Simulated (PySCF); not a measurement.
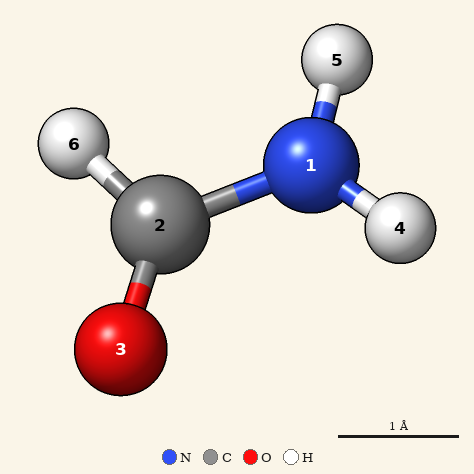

The computed structure is the end point of a PBE0-D3(BJ)/def2-SVP optimisation. No frequency run is at hand to confirm it as a minimum.

List the bonds and their lengths.

```json
{"bond": "N1–C2", "length (Å)": "1.355", "order": "single"}
{"bond": "N1–H4", "length (Å)": "1.013", "order": "single"}
{"bond": "N1–H5", "length (Å)": "1.010", "order": "single"}
{"bond": "C2–O3", "length (Å)": "1.206", "order": "double"}
{"bond": "C2–H6", "length (Å)": "1.119", "order": "single"}
```

Cost: the PBE0-D3(BJ)/def2-SVP geometry optimisation behind this (6 atoms in its input) took 9.2 s on one thread of Intel Xeon Platinum 8175M, with a peak memory of 0.27 GiB. The host was shared with other jobs, which can slow a run.
